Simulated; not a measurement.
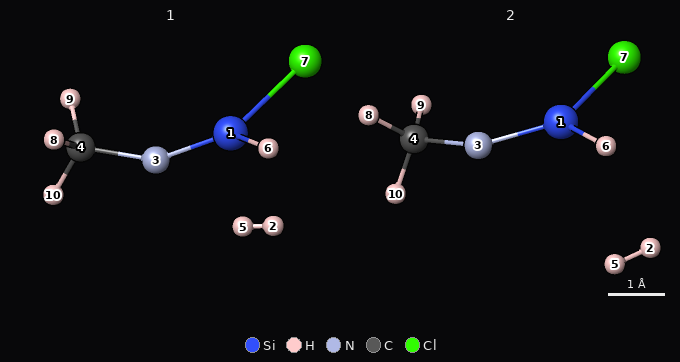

Two geometries of CH₆ClNSi (started from a transition state, displaced along its imaginary mode), drawn at one scale. One is the start of a relaxation, the other its converged end. Style: ball-and-stick. Shown face on.

Level of theory: RKS PBE0-D4/def2-TZVP. (force threshold 0.005 eV/Å; at most 200 steps)

### Which one is relaxed?

Structure 2 is the relaxed one. The atom that moves furthest after the best rigid fit is H2 (1.00 Å). By element the largest moves are H 1.00 Å, N 0.83 Å, Si 0.42 Å, Cl 0.38 Å, C 0.21 Å. Some distances before and after: Si1–H2 1.988 → 3.266 Å, Si1–H5 1.882 → 3.114 Å, H2–H5 0.561 → 0.747 Å, Si1–H6 1.511 → 1.466 Å. Bond angles that change, for instance: N3–Si1–H6 129.8° → 120.8°, H6–Si1–Cl7 101.2° → 108.9°, Si1–N3–C4 149.0° → 143.6°. Among other motions, groups turn about Si1–N3 by about 85°, N3–C4 by about 60°. The energy falls by 182.5 kJ/mol in 20 accepted moves (22 points after the start). Largest force component: 9.6 eV/Å at the start, 0.003 eV/Å at the end. The line search rejected the trial steps at points 6, 12 of the run, counted from 0.

The PBE0-D4/def2-TZVP run behind this (10 atoms in its input) took 29 s of wall time on 4 threads of Intel Xeon 6975P-C. Launch command: `dft run in.yaml --threads 4 --pin off --events-out ev --progress --plain --max-ram 9574MiB`. The host was shared, so the time is rough. The program was a development build.
